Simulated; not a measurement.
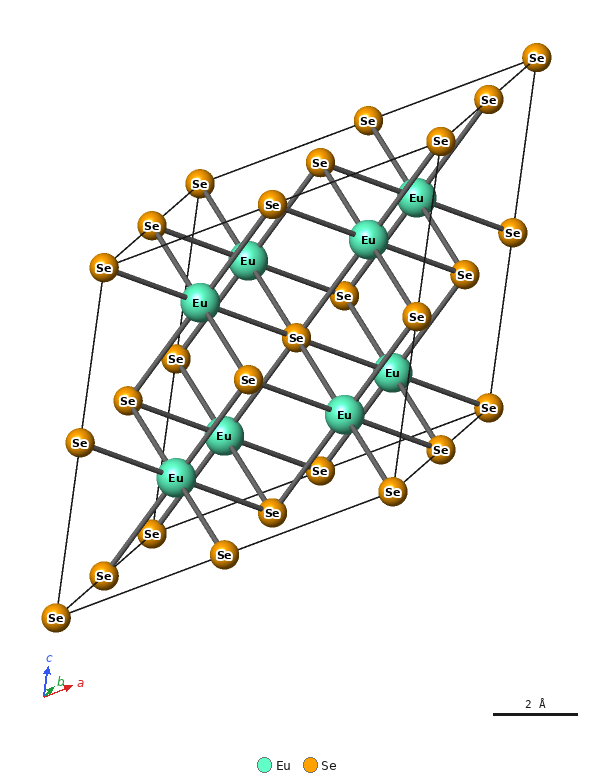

*The structure as given in the input (ball-and-stick view of the cell of the calculation, seen slightly off an axis). An atom can appear more than once, as a periodic image.*

**EuSe: single-point calculation (part 1 of 2)**

EuSe (Fm-3m, 16 atoms in the cell), computed with DFT PBE+U, scalar-relativistic, plane waves, PAW, Ueff = 6 eV on Eu f, spin-polarised.

The structure was built on a prototype by a generator; it need not be a known phase. It belongs to a series of runs on one base structure; here: all 8 sites taken by Eu. Figures and captions count atoms from 1; the log counts them from 0 in places.

Log
```
Eu: projections on atomic orbitals take those of the free atom [Kr 4d10] 4f7 5s2 5p6 5d0 6s2, of charge +0.00 (hamiltonian.pseudopotentials.projection_atoms); the dataset's partial waves leave at most 1.0e-3 of an orbital's norm unspanned inside its sphere
Se: projections on atomic orbitals take those of the free atom [Ar] 3d10 4s2 4p4, of charge +0.00 (hamiltonian.pseudopotentials.projection_atoms); the dataset's partial waves leave at most 2.3e-6 of an orbital's norm unspanned inside its sphere
Engine: dft, x86_64-unknown-linux-gnu
Pseudopotentials: kind: paw
Pseudopotential: Eu, paw, valence charge 17, recommended cutoff 420 eV (normal), Eu.paw
Pseudopotential: Se, paw, valence charge 16, recommended cutoff 420 eV (normal), Se.paw
Functional definition: PBE
  parameter kappa = 0.804
  parameter beta = 0.06672455060314922
  exchange = pbe_x(kappa = kappa, mu = beta*pi^2/3)
  correlation = pbe_c(beta = beta)
Crystal: 16 atoms, lattice volume = 482.808 Å³
Basis set: ecut = 420 eV, 9409 PW (Γ), exchange–correlation on 120×120×120 points (8 copies of the dense FFT grid, shifted against one another)
Bands: 195, of which v1, the nominal top of the filled ones, is band 132 counted from 1 (131 counted from 0)
Symmetry: 384 space group operations
Space group: Fm-3m (ITA 225), of the structure as read, at distance tolerance 7.8e-5 Å
Magnetic group: BNS 225.116 (UNI 1618), of the structure as read, at distance tolerance 7.8e-5 Å
k-points: 8 of 64
Non-local potential: Eu, projectors of the file, l = 0: 3, l = 1: 2, l = 2: 2, l = 3: 3
Non-local potential: Se, projectors of the file, l = 0: 2, l = 1: 2, l = 2: 3, l = 3: 1
PAW form: soft (Blöchl's): semilocal exchange-correlation on the pseudo side does not see the compensation charge
PAW one-centre angular grid: Eu, 590 points (default); XC on 64 Gauss nodes
PAW one-centre angular grid: Se, 590 points (default); XC on 64 Gauss nodes
Initial density: superposition of atomic densities (chi_scale 0.1, normalization cell)
Starting moments: Σ|m| = 60.72 μB on 8 of 16 sites
Initial wavefunctions: pseudopotential atomic-orbital guess
Functional: x = pbe(κ = 0.804, μ = 0.2195149727645171), c = pbe(β = 0.06672455060314922)
SCF iter   1: F=—  HF=-113900.333534 eV  |F-HF|=—  |Δ(HF+E_count)|=         —  Δρ=2.52e-1 (↑2.52e-1 ↓1.87e-1)  dr2=2.21e1  dr2_m=2.12e2  M=56.000 μB ∫|m|=58.613 μB  β_m=1.00  ethr=3.10e-3  ⟨swp⟩=5.9  Hψ=10564  notcnv=0  defer=22
preconditioner: auto → Resta (q_TF=auto, 2.467 Å⁻¹)  ε∞=3.8  [insulator: Δε(μ)=1.259 eV  Ē_g=13.207 eV  σ=0.020 eV  W_gap=1.00  n_scr=112 (ndim 8)  ℏωp=21.9 eV  f_vac=0.000  D(μ)=0.00/eV (n_scr^D=0)  ε∞_Penn≈3.8]
spin=Collinear: Resta preconditioning applied to the charge; magnetization (m = ρ↑ − ρ↓) channel mixes plain (no charge-response kernel on spin).
SCF iter   2: F=—  HF=-113854.779786 eV  |F-HF|=—  |Δ(HF+E_count)|=    4.56e1  Δρ=4.65e-2 (↑4.65e-2 ↓1.94e-2)  dr2=5.85e0  dr2_m=4.26e0  M=56.000 μB ∫|m|=57.567 μB  β_m=1.00  ethr=3.10e-3  ⟨swp⟩=4.1  Hψ=6949  notcnv=0  defer=466
SCF iter   3: F=—  HF=-113871.719458 eV  |F-HF|=—  |Δ(HF+E_count)|=    1.69e1  Δρ=8.98e-3 (↑8.98e-3 ↓4.94e-3)  dr2=9.19e-1  dr2_m=5.25e-2  M=56.000 μB ∫|m|=57.222 μB  β_m=1.00  ethr=2.22e-3  ⟨swp⟩=4.5  Hψ=7304  notcnv=0  defer=463
SCF iter   4: F=—  HF=-113891.994146 eV  |F-HF|=—  |Δ(HF+E_count)|=    2.03e1  Δρ=5.09e-3 (↑5.09e-3 ↓3.21e-3)  dr2=6.84e-2  dr2_m=5.68e-2  M=56.000 μB ∫|m|=57.180 μB  β_m=0.30  ethr=3.48e-4  ⟨swp⟩=5.2  Hψ=6976  notcnv=0  defer=469
SCF iter   5: F=—  HF=-113905.275980 eV  |F-HF|=—  |Δ(HF+E_count)|=    1.33e1  Δρ=5.03e-3 (↑3.00e-3 ↓5.03e-3)  dr2=3.97e-2  dr2_m=6.46e-2  M=56.000 μB ∫|m|=57.138 μB  β_m=0.30  ethr=2.59e-5  ⟨swp⟩=4.4  Hψ=6450  notcnv=0  defer=469
Mixer restart at iter 5: flushing history
spin-set hold released at iteration 5 (site moments contracting): the magnetisation degrees of freedom join the quasi-Newton model from the next iteration; the mixer history was flushed
SCF iter   6: F=—  HF=-113910.004129 eV  |F-HF|=—  |Δ(HF+E_count)|=    4.73e0  Δρ=5.13e-3 (↑3.45e-3 ↓5.13e-3)  dr2=2.14e-2  dr2_m=7.79e-2  M=56.000 μB ∫|m|=57.112 μB  β_m=0.63  ethr=1.50e-5  ⟨swp⟩=4.8  Hψ=6104  notcnv=0  defer=465
SCF iter   7: F=—  HF=-113915.428965 eV  |F-HF|=—  |Δ(HF+E_count)|=    5.42e0  Δρ=2.43e-3 (↑2.43e-3 ↓1.66e-3)  dr2=3.44e-3  dr2_m=1.83e-2  M=56.000 μB ∫|m|=57.079 μB  β_m=0.81  ethr=8.09e-6  ⟨swp⟩=5.5  Hψ=7896  notcnv=0  defer=475
SCF iter   8: F=—  HF=-113915.446329 eV  |F-HF|=—  |Δ(HF+E_count)|=   1.74e-2  Δρ=4.29e-4 (↑2.71e-4 ↓4.29e-4)  dr2=1.62e-3  dr2_m=1.07e-4  M=56.000 μB ∫|m|=57.096 μB  β_m=0.80  ethr=1.30e-6  ⟨swp⟩=3.8  Hψ=5522  notcnv=0  defer=470
SCF iter   9: F=—  HF=-113915.446615 eV  |F-HF|=—  |Δ(HF+E_count)|=   2.85e-4  Δρ=5.66e-4 (↑5.66e-4 ↓7.18e-5)  dr2=1.05e-3  dr2_m=4.15e-4  M=56.000 μB ∫|m|=57.093 μB  β_m=0.63  ethr=6.15e-7  ⟨swp⟩=3.6  Hψ=4959  notcnv=0  defer=471
SCF iter  10: F=—  HF=-113915.445988 eV  |F-HF|=—  |Δ(HF+E_count)|=   6.27e-4  Δρ=1.42e-4 (↑1.42e-4 ↓4.66e-5)  dr2=6.42e-5  dr2_m=3.23e-5  M=56.000 μB ∫|m|=57.096 μB  β_m=0.82  ethr=3.98e-7  ⟨swp⟩=3.0  Hψ=4754  notcnv=0  defer=471
SCF iter  11: F=—  HF=-113915.445355 eV  |F-HF|=—  |Δ(HF+E_count)|=   6.33e-4  Δρ=2.05e-5 (↑2.05e-5 ↓8.85e-6)  dr2=3.60e-6  dr2_m=3.97e-7  M=56.000 μB ∫|m|=57.098 μB  β_m=0.88  ethr=2.43e-8  ⟨swp⟩=2.2  Hψ=4927  notcnv=0  defer=471
SCF iter  12: F=—  HF=-113915.445357 eV  |F-HF|=—  |Δ(HF+E_count)|=   2.20e-6  Δρ=4.03e-6 (↑3.49e-6 ↓4.03e-6)  dr2=3.10e-7  dr2_m=5.61e-9  M=56.000 μB ∫|m|=57.098 μB  β_m=0.84  ethr=1.36e-9  ⟨swp⟩=2.1  Hψ=4886  notcnv=0  defer=471
SCF iter  13: F=-113915.445357 eV  HF=-113915.445357 eV  |F-HF|=1.35e-8  |Δ(HF+E_count)|=   1.73e-7  Δρ=1.20e-6 (↑1.20e-6 ↓1.01e-6)  dr2=2.24e-8  dr2_m=2.21e-9  M=56.000 μB ∫|m|=57.098 μB  ethr=3.79e-11  ⟨swp⟩=16.3  Hψ=19221  notcnv=0
SCF 1 converged in 13 iterations: F = -113915.445357 eV  dr2 = 2.24e-8
  greatest PAW one-centre occupation: 1.000 electrons in one spin orbital (limit 2), on the Eu atom at site 7 (counted from 0), in its partial waves of l = 0
```

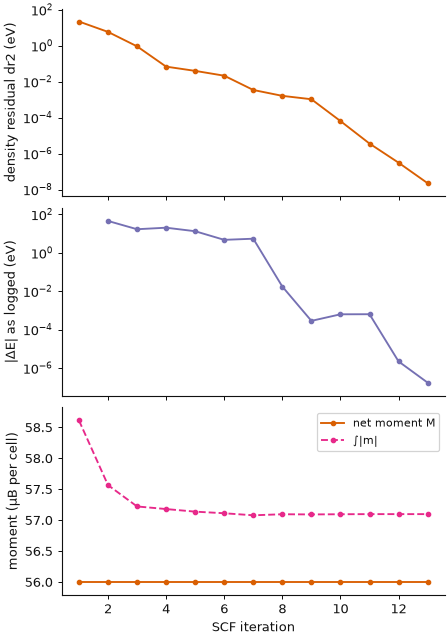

*Convergence of the self-consistent field: density residual dr2, size of the energy change and magnetic moment against the SCF iteration.*

The residual falls at every step. The net moment stays at 56.0 μB per cell.

```
SCF converged after 13 iterations
Magnetization: 56.0000 μB (160.0000 up, 104.0000 down)
Absolute magnetization: 57.0653 μB (∫|ρ↑−ρ↓|, with the PAW one-centre terms)
Spin contamination: 0.0712 ħ² per cell (⟨S²⟩ above its minimum at these occupations)
Per-site moments (μB) at R_I (Å): [(6.898201124398262, 1.2842276437443751), (6.898201124398262, 1.2842276437443751), (6.898201124398262, 1.2842276437443751), (6.898201124398262, 1.2842276437443751), (6.898201124398262, 1.2842276437443751), (6.898201124398262, 1.2842276437443751), (6.898201124398262, 1.2842276437443751), (6.898201124398262, 1.2842276437443751), (-0.06426049368176585, 1.2842276437443751), (-0.06426049368176585, 1.2842276437443751), (-0.06426049368176585, 1.2842276437443751), (-0.06426049368176585, 1.2842276437443751), (-0.06426049368176585, 1.2842276437443751), (-0.06426049368176585, 1.2842276437443751), (-0.06426049368176585, 1.2842276437443751), (-0.06426049368176585, 1.2842276437443751)]
Free energy (F): -113915.445357 eV
Harris-Foulkes:  -113915.445357 eV  (|F-HF|=1.35e-8)
Internal energy: -113915.445357 eV  (E = F + TS)
E sigma→0 (E₀):  -113915.445357 eV
Fermi energy:    9.445202 eV
--- Per-component energies (eV) ---
  E_band       = -3146.236179
  E_kinetic    = 3754.723745
  E_local      = -35610.546768  (includes V_loc(G=0)·N_el)
  E_nonlocal   = -920.767326
  E_hartree    = 16137.551285
  E_xc         = -2252.669304
  E_vxc        = -2410.314352  (∫ρ·V_xc dr)
  E_hubbard    = 0.763732  (on-site DFT+U / exact-exchange correction)
  E_vhub       = -166.253162  (the Hubbard potential's part of the band-sum identity)
  E_paw        = -66426.075298  (= ΣΔE_a)
  E_vpaw       = -68.157172  (= ΣTr[D̂ρ^β])
  E_aug_tail   = -0.004846  (compensation charges beyond the density's cutoff)
  E_ewald      = -28598.420577
  E_smearing   = -0.000000  (= −TS)
  E_closure    = -0.000000  (closes the sum)
  Σ components = -113915.445357   (vs F -113915.445357, Δ=0.00e0)
--- Forces (eV/Å), atoms counted from 1 ---
  atom   1  Eu    -0.00000000     0.00000000     0.00000000
  atom   2  Eu    -0.00000000     0.00000000    -0.00000000
  atom   3  Eu     0.00000000     0.00000000    -0.00000000
  atom   4  Eu     0.00000000     0.00000000    -0.00000000
  atom   5  Eu     0.00000000    -0.00000000     0.00000000
  atom   6  Eu    -0.00000000     0.00000000    -0.00000000
  atom   7  Eu    -0.00000000    -0.00000000    -0.00000000
  atom   8  Eu    -0.00000000     0.00000000    -0.00000000
  atom   9  Se    -0.00000000    -0.00000000     0.00000000
  atom  10  Se    -0.00000000    -0.00000000     0.00000000
  atom  11  Se    -0.00000000    -0.00000000    -0.00000000
  atom  12  Se    -0.00000000    -0.00000000    -0.00000000
  atom  13  Se    -0.00000000     0.00000000     0.00000000
  atom  14  Se    -0.00000000     0.00000000    -0.00000000
  atom  15  Se    -0.00000000     0.00000000     0.00000000
  atom  16  Se    -0.00000000     0.00000000    -0.00000000
  max |Σ_I F_I| component: 8.94e-26 eV/Å
--- Stress (GPa, compression-positive) ---
       -0.003293      -0.000000       0.000000
        0.000000      -0.003293       0.000000
       -0.000000      -0.000000      -0.003293
  P = ⅓ Tr σ = -0.0033 GPa (-0.033 kbar)
--- Band table (eV; the first three rows and the last of 16) ---
  k-point 0 ↑: bands = ["-37.4599", "-37.4599", "-37.4599", "-37.4598", "-37.4598", "-37.4598", "-37.4598", "-37.4598", "-37.4598", "-37.4598", "-37.4598", "-37.4598", "-37.4598", "-37.4598", "-37.4598", "-37.4598", "-37.4551", "-37.4551", "-37.4551", "-37.4551", "-37.4551", "-37.4551", "-37.4551", "-37.4551", "-37.4551", "-37.4551", "-37.4551", "-37.4551", "-37.4551", "-37.4551", "-37.4551", "-37.4551", "-37.4551", "-37.4551", "-37.4550", "-37.4550", "-37.4550", "-37.4550", "-37.4550", "-37.4550",
      "-30.7351", "-30.7279", "-30.7279", "-30.7279", "-30.7279", "-30.7253", "-30.7253", "-30.7253", "-9.7886", "-9.7886", "-9.7886", "-9.7886", "-9.7153", "-9.7153", "-9.7153", "-9.6227", "-9.6227", "-9.6227", "-9.6227", "-9.6227", "-9.6227", "-9.5746", "-9.5746", "-9.5746", "-9.5746", "-9.5746", "-9.5746", "-9.5746", "-9.5746", "-9.5599", "-9.5599", "-9.5599", "-3.1280", "-2.7824", "-2.7824", "-2.7824", "-2.4869", "-2.4869", "-2.4869", "-2.4869",
      "5.3421", "5.3421", "5.3421", "5.3421", "6.5308", "6.5308", "6.5308", "6.9351", "6.9351", "6.9351", "6.9351", "6.9351", "6.9351", "6.9351", "6.9351", "7.0171", "7.0171", "7.0171", "7.0171", "7.0171", "7.0171", "7.1013", "7.1013", "7.1013", "7.6580", "7.6828", "7.6828", "7.6828", "7.6828", "7.6964", "7.6964", "7.6964", "7.6964", "7.6964", "7.6964", "7.6964", "7.6964", "7.7234", "7.7234", "7.7234",
      "7.7489", "7.7489", "7.7489", "7.7631", "7.7631", "7.7631", "7.7631", "7.7631", "7.7631", "7.7821", "7.7821", "7.7821", "7.7821", "7.7821", "7.7821", "7.7821", "7.7821", "7.7878", "7.7878", "7.7878", "7.8115", "7.8115", "7.8115", "7.8159", "7.8159", "7.8159", "7.8159", "7.8185", "7.8185", "7.8185", "7.8185", "8.4848", "8.4848", "8.4848", "8.4848", "8.4848", "8.4848", "9.0131", "9.0131", "9.0131",
      "9.8773", "9.8773", "9.8773", "10.9192", "11.6019", "11.6019", "11.6019", "12.3850", "12.3850", "13.0593", "13.0593", "13.0593", "13.0593", "13.1081", "13.1081", "13.1081", "13.4087", "13.4087", "13.4087", "13.6392", "13.6392", "13.6392", "13.6392", "13.8663", "13.8663", "13.8663", "13.8663", "13.8663", "13.8663", "13.8663", "13.8663", "14.5436", "14.5436", "14.5436", "14.7628"]
```

The PBE+U single point behind this (16 atoms in its input) took 20 s on 8 threads of Intel Xeon Platinum 8488C (Sapphire Rapids), with a peak memory of 3.9 GiB. Launch command: `dft run input.yaml --threads 8 --pin off --max-ram 14336MiB --backend cpu --events-out ev --progress --plain --runs-dir out`. The host was shared, so the time is rough. The program was a development build.
